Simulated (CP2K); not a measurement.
# NEXAFS of 2-acetylthiazole from linear-response TDDFT, part 3 of 3

Aim: the absorption lines of gas-phase 2-acetylthiazole (C K edge), atom by atom, and how they depend on functional, basis and the core-level correction.

CP2K 2026.2; core excitations of 2-acetylthiazole by linear-response TDDFT with core-valence separation.

So far. Step 2 (Geometry): The optimisation converged. Bond lengths (Å): C1–C2 1.509, C2–O3 1.233, C2–C4 1.482, C4–N5 1.320, C4–S8 1.744, N5–C6 1.366, C6–C7 1.382, C7–S8 1.708, C–H 1.086 to 1.099. Step 4 (GW2X correction, C K edge): Against PBEh(45%) in aug-cc-pVDZ, the leading lines move by +6.37 eV (C1, to 290.97), +6.25 eV (C2, to 288.04), +4.85 eV (C4, to 286.66), +5.54 eV (C6, to 287.86) and +5.15 eV (C7, to 286.64).

## (6) Full TDDFT, C K edge

Level of this step: core excitations by linear-response TDDFT with core-valence separation, all-electron GAPW, PBEh(45%) (CP2K).

Changed: the Tamm–Dancoff approximation dropped. The orbitals of the earlier run with this functional and basis are copied in, so most of the SCF is skipped.

The input, run.inp:

```
&GLOBAL
  PROJECT mol
  RUN_TYPE ENERGY
  PRINT_LEVEL LOW
  PREFERRED_DIAG_LIBRARY SCALAPACK
&END GLOBAL
&FORCE_EVAL
  &DFT
    BASIS_SET_FILE_NAME EMSL_BASIS_SETS
    POTENTIAL_FILE_NAME POTENTIAL
    AUTO_BASIS RI_XAS MEDIUM
    CHARGE 0
    &MGRID
      CUTOFF 300
      REL_CUTOFF 50
      NGRIDS 5
    &END MGRID
    &QS
      METHOD GAPW
    &END QS
    &POISSON
      PERIODIC NONE
      PSOLVER WAVELET
    &END POISSON
    &SCF
      SCF_GUESS RESTART
      EPS_SCF 1.0E-07
      MAX_SCF 60
    &END SCF
    &XC
      &XC_FUNCTIONAL
        &HYB_GGA_XC_PBEH
          _BETA 0.45
        &END HYB_GGA_XC_PBEH
      &END XC_FUNCTIONAL
      &HF
        FRACTION 0.45
        &MEMORY
          MAX_MEMORY 4800
        &END MEMORY
      &END HF
    &END XC
    &XAS_TDP
      &DONOR_STATES
        DEFINE_EXCITED BY_INDEX
        ATOM_LIST 1 2 4 6 7
        STATE_TYPES 1s 1s 1s 1s 1s
        N_SEARCH 12
        LOCALIZE
      &END DONOR_STATES
      TAMM_DANCOFF F
      N_EXCITED 30
      GRID C 150 200
      &KERNEL
        RI_REGION 3
        &XC_FUNCTIONAL
          &HYB_GGA_XC_PBEH
            _BETA 0.45
          &END HYB_GGA_XC_PBEH
        &END XC_FUNCTIONAL
        &EXACT_EXCHANGE
          FRACTION 0.45
        &END EXACT_EXCHANGE
      &END KERNEL
    &END XAS_TDP
    &LOCALIZE
    &END LOCALIZE
  &END DFT
  &SUBSYS
    &CELL
      ABC 15 15 15
      PERIODIC NONE
    &END CELL
    &TOPOLOGY
      &CENTER_COORDINATES
      &END CENTER_COORDINATES
    &END TOPOLOGY
    &COORD
      C    -2.262330    0.352724    0.396735
      C    -1.223789   -0.740543    0.449516
      O    -1.471790   -1.895556    0.801202
      C     0.156871   -0.373609    0.056929
      N     0.551152    0.821722   -0.339982
      C     1.888124    0.814844   -0.620141
      C     2.523936   -0.398161   -0.436145
      S     1.415939   -1.579254    0.106875
      H    -3.234277   -0.055335    0.689391
      H    -1.976293    1.176547    1.065912
      H    -2.311428    0.783224   -0.613027
      H     2.371950    1.727752   -0.962089
      H     3.571937   -0.634354   -0.595178
    &END COORD
    &KIND C
      BASIS_SET aug-cc-pVDZ
      POTENTIAL ALL
    &END KIND
    &KIND O
      BASIS_SET aug-cc-pVDZ
      POTENTIAL ALL
    &END KIND
    &KIND N
      BASIS_SET aug-cc-pVDZ
      POTENTIAL ALL
    &END KIND
    &KIND S
      BASIS_SET aug-cc-pVDZ
      POTENTIAL ALL
    &END KIND
    &KIND H
      BASIS_SET aug-cc-pVDZ
      POTENTIAL ALL
    &END KIND
  &END SUBSYS
&END FORCE_EVAL
```

Started as:

```bash
OMP_NUM_THREADS=2 cp2k.psmp -i run.inp -o run.out
```

Numbers of over 12 decimals in the logs are rounded to 6 here.

The log of the run:

```text
 [... SCF ...]
 Total energy:                                              -721.283907
 [...]
  # Start of calculations for donor state of type 1s for atom   4 of kind C
    The following localized MO(s) have been associated with the donor state(s)
    based on the overlap with the components of a minimal STO basis:
                                             Spin   MO index     overlap(sum)
                                                1          5          0.99035
[...]
Mulliken population analysis retricted to the associated MO(s) yields:
                                                  Spin  MO index     charge
                                                     1         4      0.992
    Calculations done:
    First singlet XAS excitation energy (eV):                281.783439
  !===========================================================================!
  !     End of TDDFPT driven X-rays absorption spectroscopy calculations      !
  !===========================================================================!
 ENERGY| Total FORCE_EVAL ( QS ) energy [hartree]           -721.283907
```

Wall time 71 s (2 threads of Arm Neoverse V1, shared host); peak memory 3.2 GiB; 2.1 min of CPU time.

Against PBEh(45%) in aug-cc-pVDZ, the leading lines move by 0.00 eV (C1, to 284.60), -0.01 eV (C2, to 281.78), -0.01 eV (C4, to 281.80), 0.00 eV (C6, to 282.32) and 0.00 eV (C7, to 281.49).

## (7) Another input, C K edge

In this try the input is made faulty on purpose, to show what that does.

The input, run.inp:

```
&GLOBAL
  PROJECT mol
  RUN_TYPE ENERGY
  PRINT_LEVEL LOW
  PREFERRED_DIAG_LIBRARY SCALAPACK
&END GLOBAL
&FORCE_EVAL
  &DFT
    BASIS_SET_FILE_NAME EMSL_BASIS_SETS
    POTENTIAL_FILE_NAME POTENTIAL
    AUTO_BASIS RI_XAS MEDIUM
    CHARGE 0
    &MGRID
      CUTOFF 60
      REL_CUTOFF 50
      NGRIDS 5
    &END MGRID
    &QS
      METHOD GAPW
    &END QS
    &POISSON
      PERIODIC NONE
      PSOLVER WAVELET
    &END POISSON
    &SCF
      SCF_GUESS ATOMIC
      EPS_SCF 1.0E-07
      MAX_SCF 60
    &END SCF
    &XC
      &XC_FUNCTIONAL
        &HYB_GGA_XC_PBEH
          _BETA 0.45
        &END HYB_GGA_XC_PBEH
      &END XC_FUNCTIONAL
      &HF
        FRACTION 0.45
        &MEMORY
          MAX_MEMORY 4800
        &END MEMORY
      &END HF
    &END XC
    &XAS_TDP
      &DONOR_STATES
        DEFINE_EXCITED BY_INDEX
        ATOM_LIST 1 2 4 6 7
        STATE_TYPES 1s 1s 1s 1s 1s
        N_SEARCH 12
        LOCALIZE
      &END DONOR_STATES
      TAMM_DANCOFF T
      N_EXCITED 30
      GRID C 150 200
      &KERNEL
        RI_REGION 3
        &XC_FUNCTIONAL
          &HYB_GGA_XC_PBEH
            _BETA 0.45
          &END HYB_GGA_XC_PBEH
        &END XC_FUNCTIONAL
        &EXACT_EXCHANGE
          FRACTION 0.45
        &END EXACT_EXCHANGE
      &END KERNEL
    &END XAS_TDP
    &LOCALIZE
    &END LOCALIZE
  &END DFT
  &SUBSYS
    &CELL
      ABC 15 15 15
      PERIODIC NONE
    &END CELL
    &TOPOLOGY
      &CENTER_COORDINATES
      &END CENTER_COORDINATES
    &END TOPOLOGY
    &COORD
      C    -2.262330    0.352724    0.396735
      C    -1.223789   -0.740543    0.449516
      O    -1.471790   -1.895556    0.801202
      C     0.156871   -0.373609    0.056929
      N     0.551152    0.821722   -0.339982
      C     1.888124    0.814844   -0.620141
      C     2.523936   -0.398161   -0.436145
      S     1.415939   -1.579254    0.106875
      H    -3.234277   -0.055335    0.689391
      H    -1.976293    1.176547    1.065912
      H    -2.311428    0.783224   -0.613027
      H     2.371950    1.727752   -0.962089
      H     3.571937   -0.634354   -0.595178
    &END COORD
    &KIND C
      BASIS_SET aug-cc-pVDZ
      POTENTIAL ALL
    &END KIND
    &KIND O
      BASIS_SET aug-cc-pVDZ
      POTENTIAL ALL
    &END KIND
    &KIND N
      BASIS_SET aug-cc-pVDZ
      POTENTIAL ALL
    &END KIND
    &KIND S
      BASIS_SET aug-cc-pVDZ
      POTENTIAL ALL
    &END KIND
    &KIND H
      BASIS_SET aug-cc-pVDZ
      POTENTIAL ALL
    &END KIND
  &END SUBSYS
&END FORCE_EVAL
```

The log of the run:

```text
 [... SCF ...]
 Total energy:                                              -717.686794
 [...]
  # Start of calculations for donor state of type 1s for atom   4 of kind C
    The following localized MO(s) have been associated with the donor state(s)
    based on the overlap with the components of a minimal STO basis:
                                             Spin   MO index     overlap(sum)
                                                1          5          1.01509
[...]
Mulliken population analysis retricted to the associated MO(s) yields:
                                                  Spin  MO index     charge
                                                     1         4      0.966
    Calculations done:
    First singlet XAS excitation energy (eV):                287.663014
  !===========================================================================!
  !     End of TDDFPT driven X-rays absorption spectroscopy calculations      !
  !===========================================================================!
 ENERGY| Total FORCE_EVAL ( QS ) energy [hartree]           -717.686794
```

Run time: 1.9 min. Hardware: 2 threads; peak memory 2.2 GiB.

The input has a fault: the plane-wave cutoff is far too low. Against PBEh(45%) in aug-cc-pVDZ, the leading lines move by -1.13 eV (C1, to 283.47), +5.87 eV (C2, to 287.66), +6.55 eV (C4, to 288.36), -1.40 eV (C6, to 280.92) and -9.84 eV (C7, to 271.65). The next line of C1 over the strength cut lies 0.54 eV higher, against 0.32.

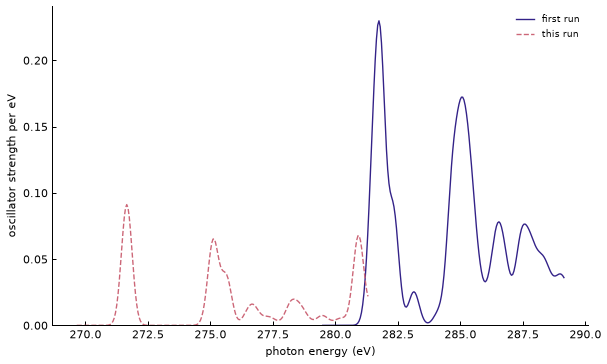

This run beside the first.

## (8) The C K edge level by level

```tsv
level	exact exchange (%)	C1 (eV)	C2 (eV)	C4 (eV)	C6 (eV)	C7 (eV)
PBEh(45%)	45	284.60*	281.79	281.81	282.32	281.49
PBEh(45%) + GW2X	45	290.97*	288.04	286.66	287.86	286.64
```

Leading lines; a star marks one with a weaker line over the strength cut below it.

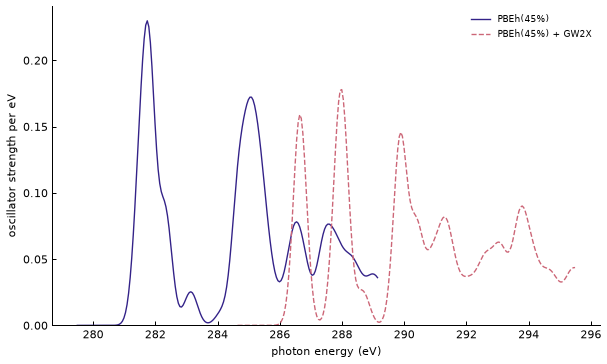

The spectrum at each level.

## (9) Summary of results

```
C 1s ionisation energy, PBEh(45%) + GW2X  : C1 292.51, C2 295.29, C4 293.04, C6 292.90 and C7 292.62 eV
C K edge, leading lines, PBEh(45%) + GW2X : C1 290.97 eV, C2 288.04 eV, C4 286.66 eV, C6 287.86 eV and C7 286.64 eV
```

At PBEh(45%) + GW2X the leading lines run from C7 (bonded to C, S and H) to C1 (bonded to C and 3 H) over 4.33 eV. Lines are vertical, at one geometry, with no vibrational structure. GW2X ionisation energies and lines can be off by 1 to 2 eV either way, and a good line position may hide errors that cancel. These values hold no scalar relativity, about 0.1 eV for C 1s. Rydberg lines, and the discretised continuum above threshold, depend on the basis and the box.

[Banner, clock and machine lines of the logs are left out without a mark of their own.]

[Logs are printed without paths, hosts, clocks, repeated set-up lines and the standing remarks that a program may print on its own settings, such as how far it seeks lower states.]

[Hosts, paths, dates, database ids (printed as entryN), source tags and the programs' standing remarks are cut or masked in the printed files.]
